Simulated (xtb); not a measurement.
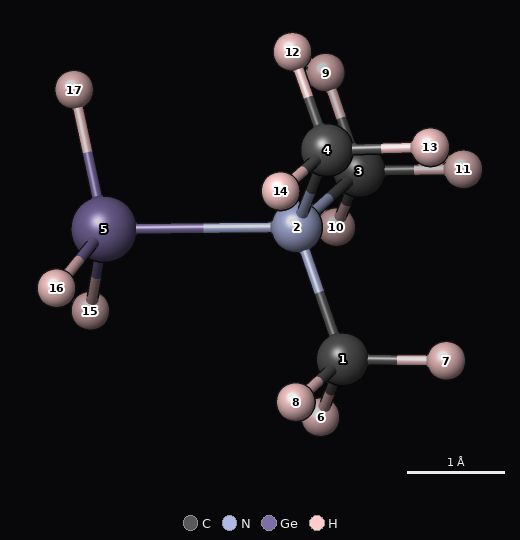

Figure 1. The structure (ball-and-stick view, seen at a tilt; atoms are numbered from 1 in the order of the input). Sticks mark near contacts. Bond lengths as drawn: C–H 1.09 Å, C–N 1.47 Å, Ge–H 1.49 Å and Ge–N 2.03 Å.

**C3H12GeN (charge +1): energy and gradient calculation**

The run: energy and gradient calculation of C3H12GeN, charge +1, SMILES C[N+](C)(C)[GeH3]. Method and program: GFN1-xTB (xtb 6.7.1).

The geometry comes from this level: GFN2-xTB.

The program's output
```
* xtb version 6.7.1
   ID    Z sym.   atoms
    1    6 C      1, 3, 4
    2    7 N      2
    3   32 Ge     5
    4    1 H      6-17

           -------------------------------------------------
          |                Calculation Setup                |
           -------------------------------------------------

          program call               : xtb --json --grad -I xcontrol --gfn 1 -P 1 -- in.coord
          coordinate file            : in.coord
          omp threads                :                     1

           -------------------------------------------------
          |                 G F N 1 - x T B                 |
           -------------------------------------------------

      * Hamiltonian:
        H0-scaling (s, p, d)           1.850000    2.250000    2.000000
        zeta-weighting                 0.000000
      * Dispersion:
        s8                             2.400000
        a1                             0.630000
        a2                             5.000000
        s9                             0.000000
      * Repulsion:
        kExp                           1.500000
        rExp                           1.000000
      * Coulomb:
        alpha                          2.000000
        third order                    atomic
        anisotropic                    false
      * Halogen bond correction:
        rad-scale                      1.300000
        damping                        0.440000

          ...................................................
          :                      SETUP                      :
          :.................................................:
          :  # basis functions                  50          :
          :  # atomic orbitals                  49          :
          :  # shells                           35          :
          :  # electrons                        32          :
          :  # halogen bonds                     0          :
          :  max. iterations                   250          :
          :  Hamiltonian                  GFN1-xTB          :
          :  restarted?                      false          :
          :  GBSA solvation                  false          :
          :  PC potential                    false          :
          :  electronic temp.          300.0000000     K    :
          :  accuracy                    1.0000000          :
          :  -> integral cutoff          0.2500000E+02      :
          :  -> integral neglect         0.1000000E-07      :
          :  -> SCF convergence          0.1000000E-05 Eh   :
          :  -> wf. convergence          0.2000000E-04 e    :
          :  Broyden damping             0.4000000          :
          :  net charge                          1          :
          :  unpaired electrons                  0          :
          ...................................................

 iter      E             dE          RMSdq      gap      omega  full diag
   1    -17.3024885 -0.173025E+02  0.631E+00    6.09       0.0  T
   2    -17.3663128 -0.638243E-01  0.385E+00    4.78       1.0  T
   3    -17.2208696  0.145443E+00  0.224E+00    7.10       1.0  T
   4    -17.4167261 -0.195856E+00  0.353E-01    5.84       1.0  T
   5    -17.4173412 -0.615105E-03  0.804E-02    5.84       1.0  T
   6    -17.4173562 -0.150357E-04  0.294E-02    5.84       1.0  T
   7    -17.4173541  0.211949E-05  0.913E-03    5.84       2.7  T
   8    -17.4173562 -0.213993E-05  0.287E-03    5.83       8.4  T
   9    -17.4173564 -0.201670E-06  0.203E-03    5.84      12.0  T
  10    -17.4173566 -0.154019E-06  0.134E-04    5.84     180.8  T
  11    -17.4173566 -0.568793E-09  0.277E-05    5.84     876.7  T

   *** convergence criteria satisfied after 11 iterations ***

         #    Occupation            Energy/Eh            Energy/eV
      -------------------------------------------------------------
         1        2.0000           -0.9878804             -26.8816
       ...           ...                  ...                  ...
        10        2.0000           -0.7074014             -19.2494
        11        2.0000           -0.6894066             -18.7597
        12        2.0000           -0.6872360             -18.7006
        13        2.0000           -0.6872042             -18.6998
        14        2.0000           -0.6570978             -17.8805
        15        2.0000           -0.6569540             -17.8766
        16        2.0000           -0.6417886             -17.4640 (HOMO)
        17                         -0.4273359             -11.6284 (LUMO)
        18                         -0.4272734             -11.6267
        19                         -0.4246370             -11.5550
        20                         -0.3539850              -9.6324
        21                         -0.3539728              -9.6321
       ...                                ...                  ...
        49                          0.3778318              10.2813
      -------------------------------------------------------------
                  HL-Gap            0.2144527 Eh            5.8356 eV
             Fermi-level           -0.5345623 Eh          -14.5462 eV

 SCC (total)                   0 d,  0 h,  0 min,  0.015 sec
 SCC setup                      ...        0 min,  0.000 sec (  0.675%)
 Dispersion                     ...        0 min,  0.000 sec (  0.334%)
 classical contributions        ...        0 min,  0.000 sec (  0.146%)
 integral evaluation            ...        0 min,  0.003 sec ( 23.668%)
 iterations                     ...        0 min,  0.004 sec ( 24.617%)
 molecular gradient             ...        0 min,  0.007 sec ( 49.622%)
 printout                       ...        0 min,  0.000 sec (  0.884%)

         :::::::::::::::::::::::::::::::::::::::::::::::::::::
         ::                     SUMMARY                     ::
         :::::::::::::::::::::::::::::::::::::::::::::::::::::
         :: total energy             -17.223628458195 Eh    ::
         :: gradient norm              0.013727212843 Eh/a0 ::
         :: HOMO-LUMO gap              5.835554910348 eV    ::
         ::.................................................::
         :: SCC energy               -17.417356584128 Eh    ::
         :: -> electrostatic           0.117945611135 Eh    ::
         :: repulsion energy           0.200567165857 Eh    ::
         :: dispersion energy         -0.006839039924 Eh    ::
         :: halogen bond corr.         0.000000000000 Eh    ::
         :: add. restraining           0.000000000000 Eh    ::
         :: total charge               1.000000000000 e     ::
         :::::::::::::::::::::::::::::::::::::::::::::::::::::

           -------------------------------------------------
          |                Property Printout                |
           -------------------------------------------------

    * Orbital Energies and Occupations

         #    Occupation            Energy/Eh            Energy/eV
      -------------------------------------------------------------
         1        2.0000           -0.9878804             -26.8816
       ...           ...                  ...                  ...
         4        2.0000           -0.8383479             -22.8126
         5        2.0000           -0.8022491             -21.8303
         6        2.0000           -0.7527691             -20.4839
         7        2.0000           -0.7527649             -20.4838
         8        2.0000           -0.7524089             -20.4741
         9        2.0000           -0.7074185             -19.2498
        10        2.0000           -0.7074014             -19.2494
        11        2.0000           -0.6894066             -18.7597
        12        2.0000           -0.6872360             -18.7006
        13        2.0000           -0.6872042             -18.6998
        14        2.0000           -0.6570978             -17.8805
        15        2.0000           -0.6569540             -17.8766
        16        2.0000           -0.6417886             -17.4640 (HOMO)
        17                         -0.4273359             -11.6284 (LUMO)
        18                         -0.4272734             -11.6267
        19                         -0.4246370             -11.5550
        20                         -0.3539850              -9.6324
        21                         -0.3539728              -9.6321
        22                         -0.3168140              -8.6209
        23                         -0.2732218              -7.4347
        24                         -0.2730965              -7.4313
        25                         -0.2730375              -7.4297
        26                         -0.2519539              -6.8560
        27                         -0.2518705              -6.8537
       ...                                ...                  ...
        49                          0.3778318              10.2813
      -------------------------------------------------------------
                  HL-Gap            0.2144527 Eh            5.8356 eV
             Fermi-level           -0.5345623 Eh          -14.5462 eV

  Mulliken/CM5 charges         n(s)   n(p)   n(d)
     1C     0.04338 -0.04889   1.008  2.949  0.000
     2N    -0.20662 -0.52510   1.527  3.680  0.000
     3C     0.04340 -0.04880   1.008  2.949  0.000
     4C     0.04338 -0.04887   1.008  2.949  0.000
     5Ge    0.38996  0.21909   1.484  1.810  0.316
     6H     0.07192  0.13454   0.928  0.000  0.000
     7H     0.07313  0.13485   0.927  0.000  0.000
     8H     0.07185  0.13445   0.928  0.000  0.000
     9H     0.07190  0.13448   0.928  0.000  0.000
    10H     0.07183  0.13442   0.928  0.000  0.000
    11H     0.07312  0.13487   0.927  0.000  0.000
    12H     0.07186  0.13447   0.928  0.000  0.000
    13H     0.07313  0.13487   0.927  0.000  0.000
    14H     0.07191  0.13450   0.928  0.000  0.000
    15H     0.01200  0.08052   0.988  0.000  0.000
    16H     0.01180  0.08022   0.988  0.000  0.000
    17H     0.01205  0.08039   0.988  0.000  0.000

Wiberg/Mayer (AO) data.
largest (>0.10) Wiberg bond orders for each atom

 ---------------------------------------------------------------------------
     #   Z sym  total        # sym  WBO       # sym  WBO       # sym  WBO
 ---------------------------------------------------------------------------
     1   6 C    3.947 --     7 H    0.978     6 H    0.960     8 H    0.960
                             2 N    0.959
     2   7 N    3.487 --     3 C    0.959     1 C    0.959     4 C    0.959
                             5 Ge   0.561
     3   6 C    3.947 --    11 H    0.978     9 H    0.960    10 H    0.960
                             2 N    0.959
     4   6 C    3.947 --    13 H    0.978    14 H    0.960    12 H    0.960
                             2 N    0.959
     5  32 Ge   3.566 --    16 H    0.889    15 H    0.889    17 H    0.888
                             2 N    0.561
     6   1 H    0.997 --     1 C    0.960
     7   1 H    0.995 --     1 C    0.978
     8   1 H    0.997 --     1 C    0.960
     9   1 H    0.997 --     3 C    0.960
    10   1 H    0.997 --     3 C    0.960
    11   1 H    0.995 --     3 C    0.978
    12   1 H    0.997 --     4 C    0.960
    13   1 H    0.995 --     4 C    0.978
    14   1 H    0.997 --     4 C    0.960
    15   1 H    0.996 --     5 Ge   0.889
    16   1 H    0.996 --     5 Ge   0.889
    17   1 H    0.996 --     5 Ge   0.888
 ---------------------------------------------------------------------------

Topologies differ in total number of bonds
Writing topology from bond orders to xtbtopo.mol

 dipole moment from electron density (au)
     X       Y       Z
  -0.2248   0.1122   0.2569  total (Debye):    0.913

           -------------------------------------------------
          | TOTAL ENERGY              -17.223628458195 Eh   |
          | GRADIENT NORM               0.013727212843 Eh/α |
          | HOMO-LUMO GAP               5.835554910348 eV   |
           -------------------------------------------------

------------------------------------------------------------------------
------------------------------------------------------------------------
 total:
 *  cpu-time:     0 d,  0 h,  0 min,  0.022 sec
 * ratio c/w:     1.000 speedup
 SCF:
 *  cpu-time:     0 d,  0 h,  0 min,  0.015 sec
 * ratio c/w:     1.000 speedup
```

Standard error
```
normal termination of xtb
```

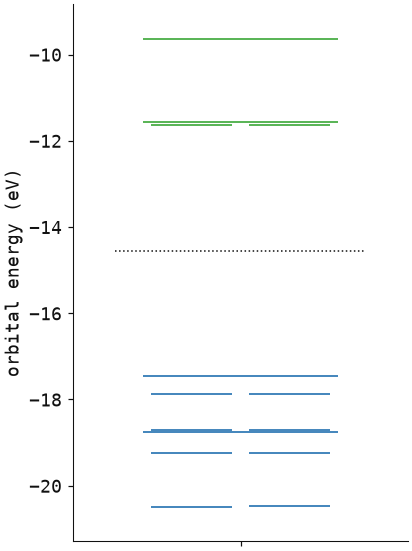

Figure 2. Orbital energies near the frontier; the dotted line parts filled from empty levels, and levels within 0.02 eV of each other stand side by side. Highest filled −17.46 eV, lowest empty −11.63 eV, 5.83 eV apart.

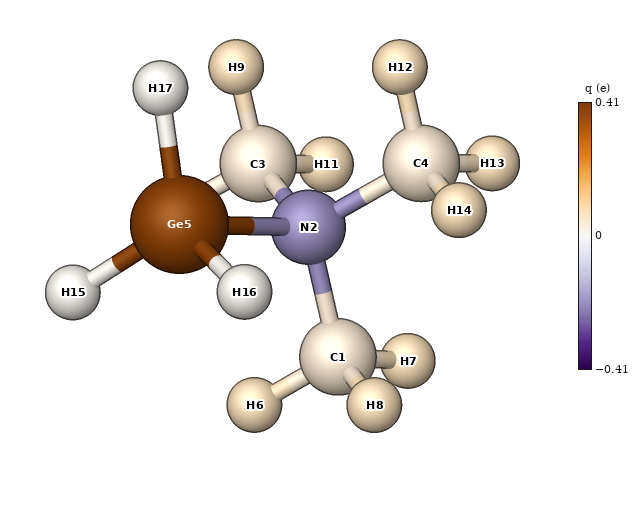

Figure 3. Mulliken charges, as the colour of each atom (ball-and-stick view, seen at a tilt; atoms are numbered from 1 in the order of the input). By element: C +0.04, N −0.21, Ge +0.39 and H +0.01 to +0.07 e.

This output came from the following input.

Input (in.coord)
```
$coord angs
    -0.4646700     0.3138000    -1.4054200  C
     0.0793900    -0.0389000    -0.0892400  N
     1.3796600     0.6139600     0.0981000  C
     0.2396300    -1.4942700     0.0046600  C
    -1.1980700     0.5882200     1.3526400  Ge
    -0.5865800     1.3947600    -1.4823500  H
     0.2038200    -0.0186900    -2.2010800  H
    -1.4368800    -0.1598400    -1.5476100  H
     1.7912100     0.3553600     1.0746000  H
     1.2665100     1.6974100     0.0412500  H
     2.0848700     0.2969500    -0.6716100  H
     0.6363100    -1.7646300     0.9839900  H
     0.9268400    -1.8568800    -0.7612000  H
    -0.7241200    -1.9865300    -0.1315400  H
    -1.2502000     2.0612900     1.1141300  H
    -2.4466600    -0.1604000     1.0181700  H
    -0.5010700     0.1583900     2.6025100  H
$end
```

File xcontrol
```
$chrg 1
$spin 0
$end
```

Command:
```bash
xtb --json --grad -I xcontrol --gfn 1 -P 1 -- in.coord > out.txt
```

Results in brief

- outcome: converged
- electrons treated: 32
- total energy: −17.223628 hartree
- dispersion energy: −0.006839 hartree
- basis functions: 50
- largest force: 0.322 eV/Å
- HOMO: −17.46 eV
- LUMO: −11.63 eV
- hardware: 1 thread of Intel Xeon (Sapphire Rapids), 16 GiB of memory available, shared host
- peak memory: 0.07 GiB
